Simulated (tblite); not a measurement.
## SiH4S (charge −1): frequency calculation

The run: frequency calculation of SiH4S, charge −1, multiplicity 2, SMILES [SH-].[SiH3]. Method and program: GFN2-xTB harmonic vibrations, gas phase (tblite 0.8.0).

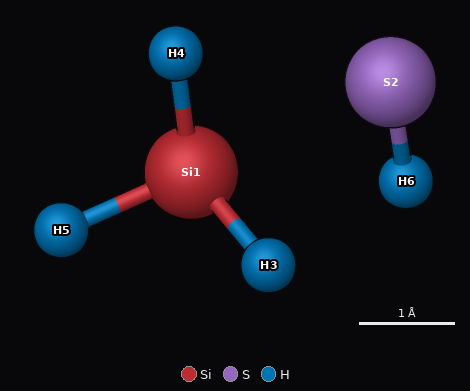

The input geometry (ball-and-stick view, seen at a tilt; atoms are numbered from 1 in the order of the input). Bond lengths as drawn: H–S 1.32 Å and H–Si 1.47 to 1.52 Å.

Input file
```
{"job": {"kind": "ir", "xc": "GFN2-xTB", "basis": "xTB"}, "charge": -1, "multiplicity": 2}
Si    -0.581062    -0.193594    -0.172107
S      1.624107     1.025453     0.000008
H     -0.432634    -0.611588     1.228018
H     -1.238664     1.108077    -0.317803
H     -1.671212    -1.137437    -0.638386
H      2.313535    -0.105807     0.010528
```

The first line tells a small driver script what to run in tblite; the rest is the geometry in Å.

Machine: 1 CPU thread, shared host.

Launched with:
```bash
OMP_NUM_THREADS=1 python <driver script> task.json out
```

The program's output
```
mode    cm-1     km/mol
  1      93.6     20.05
  2     168.6     57.17
  3     397.0     15.16
  4     419.8     11.45
  5     557.5     20.58
  6     666.9    182.65
  7     889.4    625.55
  8     954.8    118.97
  9    1699.5    829.70
 10    2139.9    329.95
 11    2170.4    383.59
 12    2454.9    210.12
ZPE 75.438  H(298)-E 91.592  G(298)-E 2.739 kJ/mol  S 298.01 J/(mol K)
```

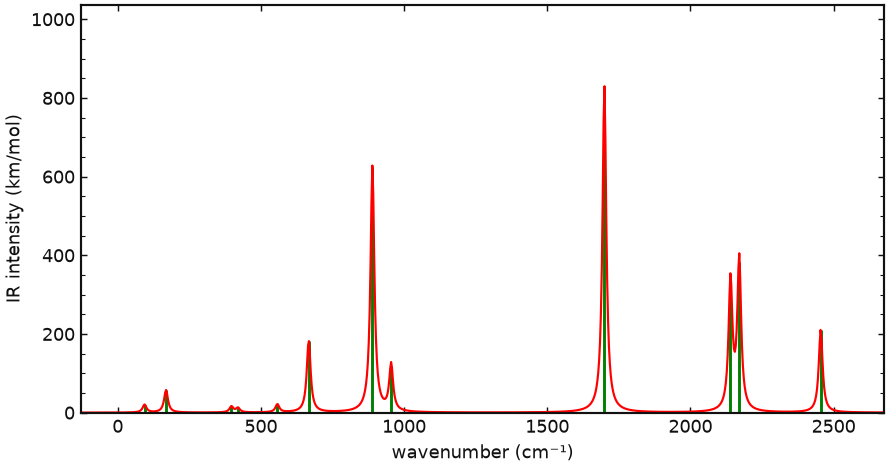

Harmonic infrared spectrum, unscaled: sticks (degenerate modes added up, dark ones marked on the axis) with a Lorentzian envelope of 16 cm⁻¹ full width, scaled to the tallest stick. 12 modes from 94 to 2455 cm⁻¹, none imaginary. The strongest line is at 1700 cm⁻¹ (830 km/mol). All modes, in cm⁻¹ (km/mol): 94 (20), 169 (57), 397 (15.2), 420 (11.4), 558 (21), 667 (183), 889 (626), 955 (119), 1700 (830), 2140 (330), 2170 (384), 2455 (210).

Results in brief

| quantity | value |
| --- | --- |
| outcome | converged |
| total energy | −195.0250 eV |
| zero-point energy | 18.0300 kcal/mol |
| peak memory | 0.43 GiB |

Cost: the GFN2-xTB harmonic vibrations run behind this (6 atoms in its input) took 0.09 s of wall time on one thread of Arm Neoverse V2. The machine was shared, so the time is rough.
